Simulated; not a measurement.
Single-point calculation, with input and output: YbPb

The run: single-point calculation of YbPb (P4/mmm, 2 atoms in the cell). Method and program: DFT r2SCAN, spin-orbit coupling, plane waves, PAW.

It belongs to a series of runs on one base structure; here: states of the whole zone by energy, transport at constant relaxation time. Figures and captions count atoms from 1; the log counts them from 0 in places.

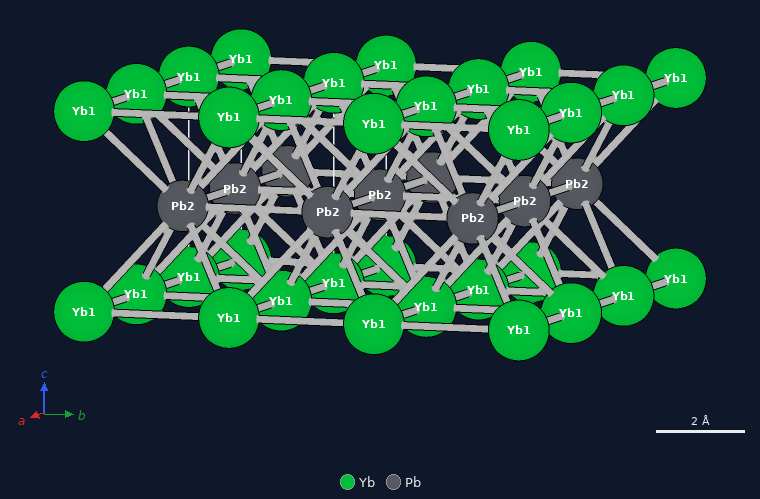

**Figure 1.** The structure as given in the input (ball-and-stick view of the cell of the calculation, repeated 3 × 3 × 1, seen slightly off an axis; atoms are numbered from 1 in the order of the input). An atom can appear more than once, as a periodic image. Near neighbours in the periodic cell (some may lie outside the picture): Yb has 8 Pb at 3.40 Å and 4 Yb at 3.53 Å; Pb has 4 Pb at 3.53 Å and 8 Yb at 3.40 Å.

**Input file**
```yaml
crystal:
  lattice:
    - [3.5256565426, 0.0, 0.0]
    - [0.0, 3.5256565426, 0.0]
    - [0.0, 0.0, 4.6211283969]
  atoms:
    - { symbol: Yb, position: [0.0, 0.0, 0.0] }
    - { symbol: Pb, position: [0.5, 0.5, 0.5] }
basis:
  ecutwfc: 500
  ecutrho_ratio: 4
kpoints:
  mp_grid: { grid: [8, 8, 6] }
hamiltonian:
  xc: r2scan
scf:
  occupations: { method: gaussian, width: 0.05 }
output:
  forces: true
  stress: true
  eigenvalues: true
  populations: true
  hubbard: { sites: [{ species: Yb, l: f }] }
  states_by_energy: { minimum_broadening: 0.05 }
magnetization:
  noncollinear: true
  spin_orbit: true
```

Launch command:
```bash
dft run input.yaml --threads 4 --pin off --max-ram 9216MiB --backend cpu --events-out ev --progress --plain --runs-dir out
```

**Log**
```
Yb: projections on atomic orbitals take those of the free atom [Kr 4d10] 4f14 5s2 5p6 5d0 6s2, of charge +0.00 (hamiltonian.pseudopotentials.projection_atoms); the dataset's partial waves leave at most 1.3e-4 of an orbital's norm unspanned inside its sphere
Engine: dft, aarch64-unknown-linux-gnu
Pseudopotentials: kind: paw_fr
Pseudopotential: Yb, paw_fr, valence charge 24, recommended cutoff 500 eV (meta_gga), Yb.paw#standard-fr
Pseudopotential: Pb, paw_fr, valence charge 14, recommended cutoff 500 eV (meta_gga), Pb.paw#standard-fr
Functional definition: r2SCAN
  parameter k0 = 0.174
  parameter k1 = 0.065
  parameter a1 = 4.9479
  exchange = r2scan_x(k0 = k0, k1 = k1, a1 = a1)
  correlation = r2scan_c
non-collinear run that drives no moment, with spin-orbit: no starting moment large enough to seed its density (crystal.atoms[].spin), no starting occupations that ask for one, no magnetisation constraint and no magnetic field, so the semilocal B_xc is pinned to zero
Crystal: 2 atoms, lattice volume = 57.442 Å³
Basis set: ecut = 500 eV, 1481 PW (Γ), exchange–correlation on 108×108×144 points (64 copies of the dense FFT grid, shifted against one another)
Bands: 46, of which v1, the nominal top of the filled ones, is band 38 counted from 1 (37 counted from 0)
Symmetry: 16 space group operations + 16 with time reversal
Magnetic group: BNS 123.340 (UNI 1000), of the structure as read, at distance tolerance 3.9e-5 Å
k-points: 60 of 384
Projection manifold: j_resolved (fully-relativistic pseudo-atomic orbitals)
Non-local potential: Yb, projectors of the file, l = 0: 3, l = 1: 4, l = 2: 4, l = 3: 6
Non-local potential: Pb, projectors of the file, l = 0: 2, l = 1: 4, l = 2: 4, l = 3: 4
PAW form: soft (Blöchl's): semilocal exchange-correlation on the pseudo side does not see the compensation charge
PAW frozen core: Yb, regenerated for the run's functional (the file was generated under x = pbe(κ = 0.804, μ = 0.2195149727645171), c = pbe(β = 0.06672455060314922))
PAW frozen core: Pb, regenerated for the run's functional (the file was generated under x = pbe(κ = 0.804, μ = 0.2195149727645171), c = pbe(β = 0.06672455060314922))
PAW one-centre angular grid: Yb, 2702 points (default); XC on 224 Gauss nodes
PAW one-centre angular grid: Pb, 590 points (default); XC on 303 of its mesh's 2897 points in the sphere
Initial density: superposition of atomic densities (chi_scale 0.1, normalization cell)
Initial wavefunctions: pseudopotential atomic-orbital guess
Functional: x = r2scan, c = r2scan; τ floored in thin density (d = 2e-4 eV/Å³)
iter 1 solved again at ethr=1.15e-3 eV; its pass at ethr=3.10e-3 eV (dr2=4.38e-1 eV) is discarded
SCF iter   1: F=—  HF=-25670.603034 eV  |F-HF|=—  |Δ(HF+E_count)|=         —  Δρ=3.16e-2  dr2=4.35e-1  dr2_τ=1.96e-3  dr2_m=0.00e0 (ungated)  ethr=1.15e-3  |M|=0.00e0 ∫|m|=0.00e0 μB  |m|>n=0.0e0 m-floor=0.0e0 τ_xc=0.0e0  β_m=0.30  ⟨swp⟩=1.3  Hψ=8684  notcnv=0
preconditioner: auto → Kerker (q_TF=auto, 2.547 Å⁻¹)  [metal: Δε(μ)=0.030 eV  Ē_g=11.576 eV  σ=0.050 eV  W_gap=0.31  n_scr=18 (ndim 8)  ℏωp=28.6 eV  f_vac=0.000  D(μ)=1.00/eV (n_scr^D=2)]
spin=Noncollinear: Kerker preconditioning applied to the charge; magnetization (m_x, m_y, m_z) channels mix plain (no charge-response kernel on spin).
SCF iter   2: F=—  HF=-25670.967610 eV  |F-HF|=—  |Δ(HF+E_count)|=   3.65e-1  Δρ=1.09e-1  dr2=6.56e0  dr2_τ=3.54e-3  dr2_m=0.00e0 (ungated)  ethr=1.14e-3  |M|=0.00e0 ∫|m|=0.00e0 μB  |m|>n=0.0e0 m-floor=0.0e0 τ_xc=0.0e0  β_m=0.13  ⟨swp⟩=3.6  Hψ=3042  notcnv=0  recentre
SCF iter   3: F=—  HF=-25670.662363 eV  |F-HF|=—  |Δ(HF+E_count)|=   3.05e-1  Δρ=2.32e-2  dr2=2.38e-1  dr2_τ=1.38e-3  dr2_m=0.00e0 (ungated)  ethr=1.14e-3  |M|=0.00e0 ∫|m|=0.00e0 μB  |m|>n=0.0e0 m-floor=0.0e0 τ_xc=0.0e0  β_m=0.12  ⟨swp⟩=3.0  Hψ=2405  notcnv=0  defer=140
SCF iter   4: F=—  HF=-25670.672909 eV  |F-HF|=—  |Δ(HF+E_count)|=   1.05e-2  Δρ=1.34e-2  dr2=1.34e-1  dr2_τ=1.34e-3  dr2_m=0.00e0 (ungated)  ethr=6.26e-4  |M|=0.00e0 ∫|m|=0.00e0 μB  |m|>n=0.0e0 m-floor=0.0e0 τ_xc=0.0e0  β_m=0.33  ⟨swp⟩=2.9  Hψ=2328  notcnv=0  defer=172
SCF iter   5: F=—  HF=-25670.701115 eV  |F-HF|=—  |Δ(HF+E_count)|=   2.82e-2  Δρ=6.30e-3  dr2=1.92e-2  dr2_τ=1.00e-3  dr2_m=0.00e0 (ungated)  ethr=3.53e-4  |M|=0.00e0 ∫|m|=0.00e0 μB  |m|>n=0.0e0 m-floor=0.0e0 τ_xc=0.0e0  β_m=0.36  ⟨swp⟩=2.8  Hψ=2175  notcnv=0  defer=176
SCF iter   6: F=—  HF=-25670.702784 eV  |F-HF|=—  |Δ(HF+E_count)|=   1.67e-3  Δρ=1.44e-3  dr2=2.14e-3  dr2_τ=1.03e-5  dr2_m=0.00e0 (ungated)  ethr=5.07e-5  |M|=0.00e0 ∫|m|=0.00e0 μB  |m|>n=0.0e0 m-floor=0.0e0 τ_xc=0.0e0  β_m=0.67  ⟨swp⟩=3.1  Hψ=2620  notcnv=0  defer=174
SCF iter   7: F=—  HF=-25670.704472 eV  |F-HF|=—  |Δ(HF+E_count)|=   1.69e-3  Δρ=4.09e-3  dr2=8.82e-3  dr2_τ=3.47e-6  dr2_m=0.00e0 (ungated)  ethr=5.62e-6  |M|=0.00e0 ∫|m|=0.00e0 μB  |m|>n=0.0e0 m-floor=0.0e0 τ_xc=0.0e0  β_m=0.53  ⟨swp⟩=2.0  Hψ=2605  notcnv=0  defer=174  recentre
SCF iter   8: F=—  HF=-25670.703869 eV  |F-HF|=—  |Δ(HF+E_count)|=   6.03e-4  Δρ=1.18e-3  dr2=7.55e-4  dr2_τ=4.82e-7  dr2_m=0.00e0 (ungated)  ethr=5.62e-6  |M|=0.00e0 ∫|m|=0.00e0 μB  |m|>n=0.0e0 m-floor=0.0e0 τ_xc=0.0e0  β_m=0.76  ⟨swp⟩=2.0  Hψ=1820  notcnv=0  defer=172
SCF iter   9: F=—  HF=-25670.703857 eV  |F-HF|=—  |Δ(HF+E_count)|=   1.16e-5  Δρ=2.32e-4  dr2=4.83e-5  dr2_τ=7.86e-8  dr2_m=0.00e0 (ungated)  ethr=1.99e-6  |M|=0.00e0 ∫|m|=0.00e0 μB  |m|>n=0.0e0 m-floor=0.0e0 τ_xc=0.0e0  β_m=0.88  ⟨swp⟩=1.5  Hψ=1633  notcnv=0  defer=172
SCF iter  10: F=—  HF=-25670.703872 eV  |F-HF|=—  |Δ(HF+E_count)|=   1.43e-5  Δρ=2.19e-4  dr2=3.08e-5  dr2_τ=1.40e-8  dr2_m=0.00e0 (ungated)  ethr=1.27e-7  |M|=0.00e0 ∫|m|=0.00e0 μB  |m|>n=0.0e0 m-floor=0.0e0 τ_xc=0.0e0  β_m=0.88  ⟨swp⟩=2.2  Hψ=2091  notcnv=0  defer=172
SCF iter  11: F=—  HF=-25670.703872 eV  |F-HF|=—  |Δ(HF+E_count)|=   2.77e-7  Δρ=1.15e-4  dr2=8.40e-6  dr2_τ=1.53e-9  dr2_m=0.00e0 (ungated)  ethr=8.12e-8  |M|=0.00e0 ∫|m|=0.00e0 μB  |m|>n=0.0e0 m-floor=0.0e0 τ_xc=0.0e0  β_m=0.79  ⟨swp⟩=1.5  Hψ=1322  notcnv=0  defer=172
SCF iter  12: F=—  HF=-25670.703872 eV  |F-HF|=—  |Δ(HF+E_count)|=   5.49e-7  Δρ=3.74e-5  dr2=6.24e-7  dr2_τ=5.08e-10  dr2_m=0.00e0 (ungated)  ethr=2.21e-8  |M|=0.00e0 ∫|m|=0.00e0 μB  |m|>n=0.0e0 m-floor=0.0e0 τ_xc=0.0e0  β_m=0.90  ⟨swp⟩=2.0  Hψ=1773  notcnv=0  defer=172
SCF iter  13: F=-25670.703872 eV  HF=-25670.703872 eV  |F-HF|=3.47e-8  |Δ(HF+E_count)|=   5.70e-9  Δρ=1.14e-5  dr2=6.09e-8  dr2_τ=1.68e-10  dr2_m=0.00e0 (ungated)  ethr=2.63e-10  |M|=0.00e0 ∫|m|=0.00e0 μB  |m|>n=0.0e0 m-floor=0.0e0 τ_xc=0.0e0  ⟨swp⟩=11.3  Hψ=8320  notcnv=0
SCF 1 converged in 13 iterations: F = -25670.703872 eV  dr2 = 6.09e-8
  greatest PAW one-centre occupation: 0.996 electrons in one spin orbital (limit 2), on the Yb atom at site 0 (counted from 0), in its partial waves of l = 0
```

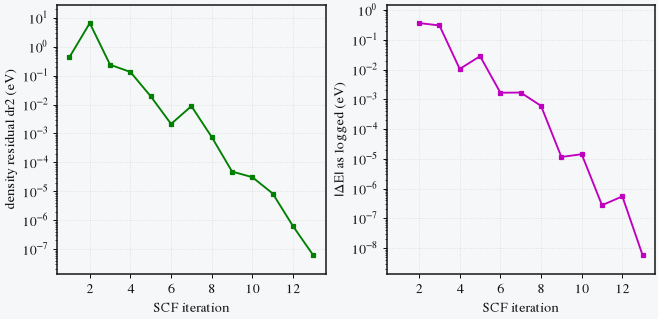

**Figure 2.** Convergence of the self-consistent field: density residual dr2 and size of the energy change against the SCF iteration. The residual falls unevenly and jumps up by a factor of two or more 2 times on the way down.

```
NSCF: frozen V_eff on 8 k-points
SCF converged after 13 iterations
Magnetization: |M| = 0.0000 μB,  M = (+0.0000, +0.0000, +0.0000) μB
Absolute magnetization: 0.0000 μB (∫|m|)
  site 0: m = (+0.0000, +0.0000, +0.0000) μB, |m| = 0.0000 μB  (R = 1.40 Å)
  site 1: m = (+0.0000, +0.0000, +0.0000) μB, |m| = 0.0000 μB  (R = 1.40 Å)
Free energy (F): -25670.703872 eV
Harris-Foulkes:  -25670.703872 eV  (|F-HF|=3.47e-8)
Internal energy: -25670.702010 eV  (E = F + TS)
E sigma→0 (E₀):  -25670.702941 eV
Entropy (-TS):   -0.001862 eV (-0.931 meV/atom)
Fermi energy:    12.776091 eV
--- Per-component energies (eV) ---
  E_band       = 14.251657
  E_kinetic    = 648.414529
  E_local      = -7098.396663  (includes V_loc(G=0)·N_el)
  E_nonlocal   = 893.690374
  E_hartree    = 3074.746376
  E_xc         = -368.559977
  E_vxc        = -374.568588  (∫ρ·V_xc dr)
  E_paw        = -17743.725815  (= ΣΔE_a)
  E_vpaw       = -229.395026  (= ΣTr[D̂ρ^β])
  E_aug_tail   = 0.000020  (compensation charges beyond the density's cutoff)
  E_vtau       = 24.995923  (kinetic-family band-sum trace: ∫τ·v_τ [+ j·A + Jᵃ·Aᵃ] dr)
  E_ewald      = -5078.652467
  E_core_change = 1.781614  (= ΣΔE_core)
  E_smearing   = -0.001862  (= −TS)
  E_closure    = -0.000000  (closes the sum)
  Σ components = -25670.703872   (vs F -25670.703872, Δ=0.00e0)
--- Forces (eV/Å), atoms counted from 1 ---
  atom   1  Yb     0.00000000     0.00000000     0.00000000
  atom   2  Pb     0.00000000     0.00000000     0.00000000
  max |Σ_I F_I| component: 5.36e-29 eV/Å
--- Stress (GPa, compression-positive) ---
       -0.415373       0.000000       0.000000
        0.000000      -0.415373       0.000000
        0.000000       0.000000      -3.341094
  P = ⅓ Tr σ = -1.3906 GPa (-13.906 kbar)
--- Band table (eV; the first three rows and the last of 60) ---
  k-point 0: bands = ["-40.8113", "-40.8113", "-16.9972", "-16.9972", "-10.8531", "-10.8531", "-10.7723", "-10.7723", "-5.9629", "-5.9629", "-5.8851", "-5.8851", "-3.4439", "-3.4439", "-3.3351", "-3.3351", "-3.2663", "-3.2663", "1.9109", "1.9109", "11.1185", "11.1185", "11.2070", "11.2070", "11.2302", "11.2302", "11.5250", "11.5250", "12.0464", "12.0464", "12.5314", "12.5314", "12.5432", "12.5432", "12.5959", "12.5959", "12.7385", "12.7385", "13.6218", "13.6218", "15.6951", "15.6951", "16.9921", "16.9921", "17.0171", "17.0171"]
  k-point 1: bands = ["-40.8113", "-40.8113", "-16.9981", "-16.9981", "-10.8604", "-10.8604", "-10.7727", "-10.7727", "-5.9623", "-5.9623", "-5.8823", "-5.8823", "-3.4431", "-3.4431", "-3.3300", "-3.3300", "-3.2648", "-3.2648", "2.0836", "2.0836", "9.7033", "9.7033", "11.2091", "11.2091", "11.2310", "11.2310", "11.2567", "11.2567", "12.5322", "12.5322", "12.5452", "12.5452", "12.5555", "12.5555", "12.5991", "12.5991", "13.6399", "13.6399", "13.7522", "13.7522", "15.2676", "15.2676", "16.1436", "16.1436", "17.6700", "17.6700"]
  k-point 2: bands = ["-40.8111", "-40.8111", "-17.0001", "-17.0001", "-10.8749", "-10.8749", "-10.7736", "-10.7736", "-5.9611", "-5.9611", "-5.8766", "-5.8766", "-3.4416", "-3.4416", "-3.3199", "-3.3199", "-3.2619", "-3.2619", "2.4924", "2.4924", "8.1096", "8.1096", "11.2133", "11.2133", "11.2328", "11.2328", "11.2552", "11.2552", "12.5428", "12.5428", "12.5490", "12.5490", "12.5857", "12.5857", "12.6072", "12.6072", "13.6769", "13.6769", "14.3321", "14.3321", "15.4002", "15.4002", "15.4232", "15.4232", "18.9160", "18.9160"]
  k-point 59: bands = ["-40.7890", "-40.7890", "-17.0897", "-17.0897", "-11.0815", "-11.0815", "-10.9182", "-10.9182", "-5.8901", "-5.8901", "-5.8610", "-5.8610", "-3.4182", "-3.4182", "-3.2419", "-3.2419", "-3.2203", "-3.2203", "6.0613", "6.0613", "9.3144", "9.3144", "10.3108", "10.3108", "10.4586", "10.4586", "11.2215", "11.2215", "11.2572", "11.2572", "11.2711", "11.2711", "12.5460", "12.5460", "12.5907", "12.5907", "12.6051", "12.6051", "12.6243", "12.6243", "16.1653", "16.1653", "16.7931", "16.7931", "16.8780", "16.8780"]
--- Löwdin populations: 2 sites ---
  site symbol       q [e]
     0     Yb     23.9302
     1     Pb     14.0110
  spilling = 0.001548 (of n_electrons = 38.000000)
--- Occupation matrices: 1 shell (Löwdin-built; ε = 2.00e-2, provisional) ---
  Yb0 f_4F: site group D4h (4/mmm)
  Yb0 f_4F spinor Tr n = 13.7709  λ = 0.950 0.950 0.978 0.978 0.980 0.980 0.983 0.983 0.998 0.998 0.998 0.998 0.998 0.998  [2× xyz 0.73 (T2u 0.74) E3/2u(1.00) | 12× z3 0.17 (T1u 0.47) E1/2u(0.50)]
  Tr n, λ and their labels are of the run-group-symmetrised matrices; stabiliser: 32 of 32 elements of G0×{1,Θ} (closed), max defect 5.4e-15 at τ = 4.2e-3
```

**File populations.tsv**
```
# site	symbol	l	j	q
# orbitals = lowdin
# n_electrons = 38.000000
# spilling = 0.001548
# projection_atom_Yb: [Kr 4d10] 4f14 5s2 5p6 5d0 6s2
0	Yb	0_5S	0.5	1.957954
0	Yb	0_6S	0.5	0.433826
0	Yb	1_5P	0.5	1.993191
0	Yb	1_5P	1.5	3.979237
0	Yb	2_5D	1.5	0.714422
0	Yb	2_5D	2.5	1.080618
0	Yb	3_4F	2.5	5.986413
0	Yb	3_4F	3.5	7.784503
1	Pb	0_6S	0.5	1.411751
1	Pb	1_6P	0.5	1.037353
1	Pb	1_6P	1.5	1.591966
1	Pb	2_5D	1.5	3.990031
1	Pb	2_5D	2.5	5.979901
```

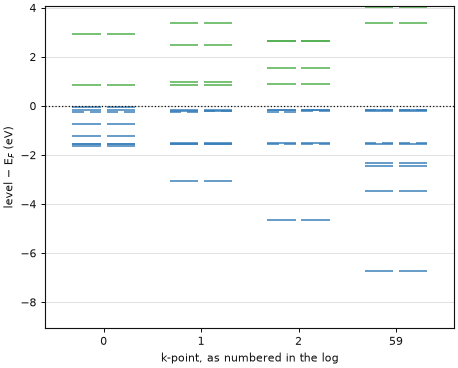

**Figure 3.** Kohn–Sham levels near the Fermi level (dotted) at the few k-points that the log prints; levels within 0.02 eV of each other stand side by side. The system is metallic on the full mesh.

**Results in brief**

| quantity | value |
| --- | --- |
| outcome | converged |
| space group (tolerance 0.01 Å) | P4/mmm (123) |
| electrons treated | 38 |
| free energy | −25670.7039 eV |
| Fermi energy | 12.776 eV |
| gap on the k-point mesh | none (metallic) |
| net moment of the cell | 0.00 μB |
| integrated absolute moment | 0.00 μB |
| pressure | −1.39 GPa |
| largest force (length of the vector) | under 0.001 eV/Å |
| hardware | 4 threads of Arm Neoverse V1, 24 GiB of memory available, shared host |
| wall time | 10 min (CPU time 40 min) |
| peak memory | 1.5 GiB |
